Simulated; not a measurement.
**C2H4Br2 (SMILES BrCCBr): MP2/def2-SVP**

Aim: the electronic atomisation energy of C2H4Br2 at MP2/def2-SVP, from 4 runs. 

The results are computed with an electronic-structure code.

**1. Starting point**

The species is C2H4Br2 (8 atoms), typed as a singlet with charge 0. SMILES: `BrCCBr`. Geometry: relaxed at PBE0-D4/def2-TZVP.

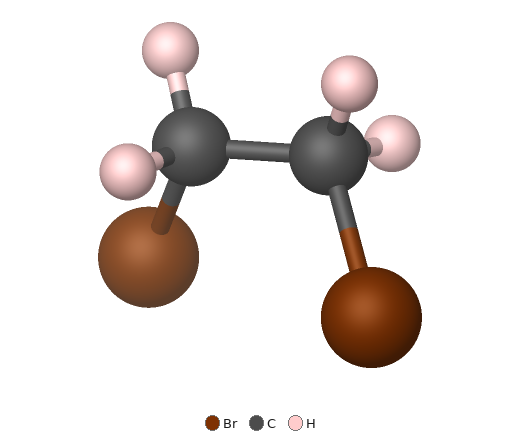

The structure, seen from a chosen angle (bromine brown, carbon dark grey, hydrogen pink).

**2. A single-point energy at MP2/def2-SVP**

File input.yaml:

```yaml
crystal:
  periodic: [false, false, false]
  atoms:
    - {symbol: Br, position_ang: [-2.136900, 0.202700, -0.670800]}
    - {symbol: C, position_ang: [-0.454500, 0.602500, 0.204400]}
    - {symbol: C, position_ang: [0.638500, -0.358800, -0.161400]}
    - {symbol: Br, position_ang: [0.347400, -2.139200, 0.546800]}
    - {symbol: H, position_ang: [-0.182100, 1.607400, -0.119900]}
    - {symbol: H, position_ang: [-0.654000, 0.606100, 1.273700]}
    - {symbol: H, position_ang: [0.743700, -0.466600, -1.238600]}
    - {symbol: H, position_ang: [1.582700, -0.019600, 0.265800]}
basis:
  gaussian:
    orbitals: def2-SVP
magnetization:
  spin_polarized: false
correlation:
  method: mp2
  frozen_orbitals: {Br: 9, C: 1, H: 0}
accuracy: high
```

Run with:

```
dft run input.yaml --threads 1 --pin off --max-ram 3480MiB --events-out events.jsonl --progress --plain --runs-dir runs
```

What it wrote:

```text
Warning: RAYON_NUM_THREADS=1 ignored (pool sized by the plan → 1); use --threads N
Functional definition: HF
  name "HF"
  exchange = exact_x
  correlation = 0
2355 factors; integrals over basis functions are off by at most 8.0e-9 eV
mean field evaluation 1: about -142102.2879 eV, gradient 1.7e1 eV
mean field evaluation 2: about -142102.3731 eV, gradient 1.7e1 eV
mean field evaluation 4: about -142103.4430 eV, gradient 2.4e0 eV
mean field evaluation 8: about -142103.4615 eV, gradient 9.5e-2 eV
mean field evaluation 16: about -142103.4615 eV, gradient 1.6e-8 eV
mean field -142103.46154550 eV, -5222.2058906114 hartree, gradient 1.6e-8 eV, S^2 0.000000; 0 other end points of the search recorded, 0 dependent functions left out
20 core orbitals not correlated: weight in the atoms' cores, before any rotation towards them, 1.000 or more for the frozen orbitals, at most 0.000 for the correlated occupied ones
reference -142103.46154550 eV, -5222.2058906114 hartree; 23, 23 occupied and 69, 69 virtual orbitals, 2355 factors
second order -20.35025481 eV of doubles, -0.00000000 eV of singles
Total energy: -142123.81180031 eV, -5222.9537486818 hartree
```

Run time: 9.3 s. Hardware: 1 thread of Intel Xeon Platinum 8259CL at 2.50GHz (Skylake/Cascade Lake), shared host; peak memory 0.44 GiB.

**3. The Br atom at the same level**

File job.yaml:

```yaml
crystal:
  periodic: [false, false, false]
  atoms:
    - {symbol: Br, position_ang: [0.000000, 0.000000, 0.000000]}
basis:
  gaussian:
    orbitals: def2-SVP
accuracy: high
magnetization:
  spin_polarized: true
  initial_magnetization: 1
correlation:
  method: mp2
  frozen_orbitals: {Br: 9}
```

Run the same way, it converges to -2572.28884 Eh (log not shown).

**4. The C atom, same level**

File input.yaml:

```yaml
crystal:
  periodic: [false, false, false]
  atoms:
    - {symbol: C, position_ang: [0.000000, 0.000000, 0.000000]}
basis:
  gaussian:
    orbitals: def2-SVP
accuracy: high
magnetization:
  spin_polarized: true
  initial_magnetization: 2
correlation:
  method: mp2
  frozen_orbitals: {C: 1}
```

Run the same way, it converges to -37.69532 Eh (log not shown).

**5. The H atom: a single-point energy at UHF/def2-SVP**

File molecule.yaml:

```yaml
crystal:
  periodic: [false, false, false]
  atoms:
    - symbol: H
      position_ang: [0.000000, 0.000000, 0.000000]
basis:
  gaussian:
    orbitals: def2-SVP
hamiltonian:
  xc: hf
magnetization:
  spin_polarized: true
  initial_magnetization: 1
accuracy: high
```

Run the same way, it converges to -0.49928 Eh (log not shown).

**6. Outcome**

Level: MP2/def2-SVP, 20 core orbitals frozen.

| quantity | value |
| --- | --- |
| molecule: total energy | -5222.95375 Eh |
| molecule: correlation energy (20 core orbitals frozen) | -747.9 mEh |
| Br atom: total energy | -2572.28884 Eh |
| Br atom: correlation energy (9 core orbitals frozen) | -206.6 mEh |
| Br atom: ⟨S²⟩ | 0.756 |
| C atom: total energy | -37.69532 Eh |
| C atom: correlation energy (1 core orbital frozen) | -50.1 mEh |
| C atom: ⟨S²⟩ | 2.007 |
| H atom: total energy | -0.49928 Eh |
| H atom: ⟨S²⟩ | 0.750 |
| electronic atomisation energy | 26.894 eV |

Taking the molecule apart into free atoms costs 26.89 eV (2595 kJ/mol), before zero-point energy and without spin-orbit coupling.
